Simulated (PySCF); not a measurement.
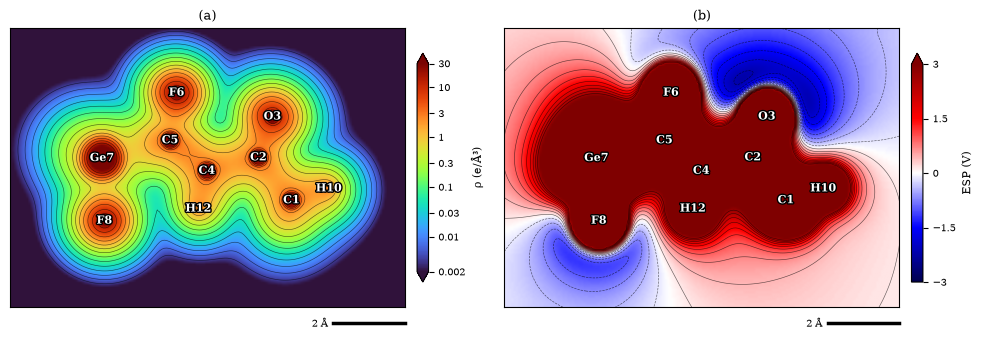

*C$_{4}$H$_{6}$F$_{2}$GeO. (a) electron density; (b) molecular electrostatic potential on the plane of atoms C4, C5 and F6.*

Geometry: GFN2-xTB.

All numbers below come from PySCF, B3LYP/def2-SVPD, SCF density, gas phase.

```xyz
14

C    -2.6063   -0.0682   -0.0158
C    -1.4694   -0.0844    0.9743
O    -1.6308   -0.1491    2.1675
C    -0.1340   -0.0135    0.3291
C     1.0382    0.0094    0.9645
F     1.1195   -0.0320    2.3005
Ge    2.8094    0.1026    0.1087
F     2.3935    0.1583   -1.5872
H    -2.5159   -0.9177   -0.6901
H    -3.5571   -0.1170    0.5075
H    -2.5609    0.8420   -0.6107
H    -0.1037    0.0260   -0.7505
H     3.5675    1.3795    0.3327
H     3.6493   -1.1365    0.2272
```

**Interpret the plot.**

The plane passes through C, O, F, Ge and H nuclei. C–O (1.21 Å): ρ is about 3.4 e/Å³ halfway. C–C (1.33 Å): ρ is about 2.3 e/Å³ halfway. C–F (1.34 Å): ρ is about 2.3 e/Å³ halfway, with its minimum of 1.7 e/Å³ about 0.5 Å from C. Ge–F (1.75 Å): ρ is about 0.89 e/Å³ halfway. C–Ge (1.97 Å): ρ is about 0.89 e/Å³ halfway. Outside the dense part of the molecule the potential is most negative (−2.2 V) near O3.

Run time: the TDDFT B3LYP/def2-SVPD run behind this (14 atoms in its input) took 1.9 min of wall time on one thread of Arm Neoverse N1, with a peak memory of 0.94 GiB. The host was shared with other jobs, which can slow a run.
